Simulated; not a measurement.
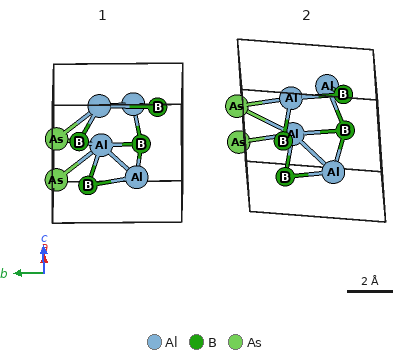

Two geometries of solid Al$_{2}$B$_{2}$As (a generated structure, set up in P1) (coarse preliminary run), drawn at one scale. One is the start of a relaxation, the other its converged end. A ball-and-stick model of the cell of the calculation, seen from a free direction.

Theory: DFT PBE, scalar-relativistic, plane waves, PAW. Set-up: plane-wave cutoff 420 eV; k-point mesh 6 × 4 × 4; occupations gaussian; smearing width 0.2 eV; no spin polarisation; cell and atoms relaxed; force threshold 0.025 eV/Å; at most 60 steps.

**Which geometry has the lower energy?**

Structure 2 is the relaxed one. Over 12 accepted moves (14 points after the start) the energy falls by 603 meV per atom. The largest force component goes from 11 to 0.022 eV/Å. Pressure: 14.83 GPa at the start and 0.03 GPa at the end. At 2 points the geometry stayed and the basis and grid were re-selected for the new cell (energy shift of 5.1 meV per atom at most each time). The atom that moves furthest relative to the cell is an As atom (1.08 Å roughly along [3 1 1]). Largest moves by element: As 1.08 Å, B 0.75 Å, Al 0.39 Å. The drawn cell changes as follows: a 3.626 → 3.880 Å (+7.0 %), b 5.811 → 6.134 Å (+5.5 %), c 6.250 → 6.155 Å (−1.5 %), α 91.8° → 84.5°, β 91.4° → 80.9°, γ 88.9° → 81.2°; the volume changes by +8.4 %. Near-neighbour distances that change, for instance: Al–As 2.932 → 4.860 Å, As–B 2.338 → 3.850 Å, As–B 2.439 → 3.841 Å, As–B 2.638 → 3.842 Å. Among the angles between lasting bonds that change: Al–B–As 171.0° → 121.0°, Al–B–As 113.8° → 163.5°, Al–B–As 157.5° → 121.1°. The space group, which depends on the tolerance, stays P1 (No. 1). The run took 5.4 min on 1 thread of Intel(R) Xeon(R) Platinum 8488C (Sapphire Rapids), with other jobs on the host, peak memory 0.55 GiB.
